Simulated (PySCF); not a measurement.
# Run report: C4H4F2O3 (charge +4), NMR shielding calculation

C4H4F2O3, charge +4, computed with GIAO BHandHLYP/6-31++G** NMR shielding, non-relativistic, gas phase (PySCF 2.14.0).

Some settings of this run were made unusual or wrong on purpose. The geometry comes from this level: GFN2-xTB. Figures and captions count atoms from 1; the log counts them from 0 in places.

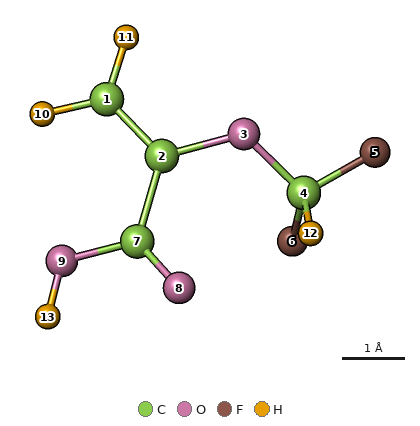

*The structure (ball-and-stick view, seen at a tilt; atoms are numbered from 1 in the order of the input).*

Bond lengths as drawn: C–C 1.33 to 1.49 Å, C–F 1.34 to 1.35 Å, C–H 1.07 to 1.10 Å, C–O 1.21 to 1.38 Å and H–O 0.97 Å.

### Input
```
{"job": {"kind": "nmr", "xc": "BHandHLYP", "basis": "6-31++G**", "pop": false, "scf": {"max_cycle": 81}}, "charge": 4, "multiplicity": 1}
C     -0.784587     1.722821    -0.502315
C     -0.208446     0.616485    -0.040304
O      1.133381     0.640962     0.276829
C      1.848120    -0.519529     0.303226
F      3.141233    -0.164606     0.307989
F      1.651965    -1.241786    -0.824735
C     -0.983803    -0.625830     0.241111
O     -0.615753    -1.514898     0.966790
O     -2.162401    -0.638355    -0.379288
H     -1.836500     1.742687    -0.713755
H     -0.206175     2.615587    -0.656314
H      1.659510    -1.176909     1.167418
H     -2.640931    -1.456143    -0.164379
```

The first line tells a small driver script what to run in PySCF; the rest is the geometry in Å.

Machine: 1 CPU thread, shared host.

Run as:
```bash
OMP_NUM_THREADS=1 python <driver script> task.json out
```

### Output
```
final grid: 123152 points
cycle   1  E = -576.0929219430  dE =  5.525e+00  |g| = 1.690e+00  |ddm| = 4.222e+00
cycle   2  E = -569.9795342717  dE =  6.113e+00  |g| = 4.744e+00  |ddm| = 8.215e+00
cycle   3  E = -575.8811238909  dE = -5.902e+00  |g| = 1.996e+00  |ddm| = 5.760e+00
cycle   4  E = -576.7195762005  dE = -8.385e-01  |g| = 9.064e-01  |ddm| = 2.791e+00
cycle   5  E = -576.7889567704  dE = -6.938e-02  |g| = 7.281e-01  |ddm| = 1.947e+00
cycle   6  E = -576.9058051278  dE = -1.168e-01  |g| = 3.565e-01  |ddm| = 1.059e+00
cycle   7  E = -576.9301981366  dE = -2.439e-02  |g| = 1.316e-01  |ddm| = 4.341e-01
cycle   8  E = -576.9339145806  dE = -3.716e-03  |g| = 4.025e-02  |ddm| = 1.479e-01
cycle   9  E = -576.9343836201  dE = -4.690e-04  |g| = 2.649e-02  |ddm| = 8.282e-02
cycle  10  E = -576.9346220863  dE = -2.385e-04  |g| = 8.306e-03  |ddm| = 4.833e-02
cycle  11  E = -576.9346930396  dE = -7.095e-05  |g| = 1.206e-02  |ddm| = 4.915e-02
cycle  12  E = -576.9347250824  dE = -3.204e-05  |g| = 7.025e-03  |ddm| = 9.538e-03
cycle  13  E = -576.9347477312  dE = -2.265e-05  |g| = 2.531e-03  |ddm| = 1.911e-02
cycle  14  E = -576.9347517999  dE = -4.069e-06  |g| = 5.804e-04  |ddm| = 9.847e-03
cycle  15  E = -576.9347521824  dE = -3.824e-07  |g| = 2.757e-04  |ddm| = 2.774e-03
cycle  16  E = -576.9347522761  dE = -9.374e-08  |g| = 2.857e-04  |ddm| = 1.209e-03
cycle  17  E = -576.9347523490  dE = -7.289e-08  |g| = 1.292e-04  |ddm| = 1.305e-03
cycle  18  E = -576.9347523751  dE = -2.609e-08  |g| = 7.873e-05  |ddm| = 7.696e-04
cycle  19  E = -576.9347523857  dE = -1.061e-08  |g| = 6.367e-05  |ddm| = 3.891e-04
cycle  20  E = -576.9347523973  dE = -1.164e-08  |g| = 4.100e-05  |ddm| = 6.553e-04
cycle  21  E = -576.9347524048  dE = -7.485e-09  |g| = 2.896e-05  |ddm| = 5.347e-04
cycle  22  E = -576.9347524064  dE = -1.571e-09  |g| = 2.288e-05  |ddm| = 1.175e-04
cycle  23  E = -576.9347524096  dE = -3.216e-09  |g| = 2.949e-05  |ddm| = 3.288e-04
cycle  24  E = -576.9347524113  dE = -1.708e-09  |g| = 2.009e-05  |ddm| = 1.474e-04
cycle  25  E = -576.9347524148  dE = -3.520e-09  |g| = 1.600e-05  |ddm| = 3.711e-04
cycle  26  E = -576.9347524185  dE = -3.653e-09  |g| = 1.535e-05  |ddm| = 4.750e-04
cycle  27  E = -576.9347524208  dE = -2.303e-09  |g| = 1.361e-05  |ddm| = 4.145e-04
cycle  28  E = -576.9347524225  dE = -1.724e-09  |g| = 7.660e-06  |ddm| = 4.826e-04
cycle  29  E = -576.9347524227  dE = -2.417e-10  |g| = 6.067e-06  |ddm| = 9.445e-05
converged SCF energy = -576.9347524227

GIAO shielding tensors (ppm)
atom      isotropic    diamagn.    paramagn.     s11        s22        s33       span
  0 C     -160.988     255.852    -416.840   -540.276   -154.127    211.440    751.715
  1 C      -19.722     259.621    -279.343   -207.512     15.259    133.087    340.600
  2 O     -419.526     407.601    -827.127  -1258.536   -372.357    372.314   1630.850
  3 C      -14.801     247.706    -262.506   -110.461      3.334     62.725    173.187
  4 F    -2000.567     457.422   -2457.989  -4734.692  -1487.237    220.229   4954.920
  5 F    -1064.121     469.041   -1533.163  -2197.196  -1074.325     79.156   2276.352
  6 C       -0.465     254.738    -255.203    -86.591     24.701     60.496    147.086
  7 O     1817.177     392.743    1424.434  -1452.797   -512.902   7417.230   8870.027
  8 O     -142.634     386.953    -529.587  -2859.667    197.748   2234.018   5093.685
  9 H       14.828      24.211      -9.382      1.454     17.643     25.389     23.934
 10 H       15.321      22.682      -7.360      1.706     17.073     27.185     25.478
 11 H       17.129      17.490      -0.362     12.778     17.546     21.062      8.285
 12 H       -0.751      18.970     -19.721    -85.830     13.757     69.820    155.651
```

### What the run reported

| quantity | value |
| --- | --- |
| outcome | converged |
| total energy | −576.934752 hartree |
| HOMO | −34.44 eV |
| LUMO | −31.47 eV |
| isotropic shielding, C | −161.0 to −0.5 ppm |
| isotropic shielding, O | −419.5 to 1817.2 ppm |
| isotropic shielding, F | −2000.6 to −1064.1 ppm |
| isotropic shielding, H | −0.8 to 17.1 ppm |
| wall time | 41 s |
| peak memory | 0.9 GiB |

Some settings of this run were drawn to be unusual or wrong. It converged; results that depend on the unusual settings are not reference values.

Hardware used: one thread of Arm Neoverse V1. The machine was shared with other jobs.
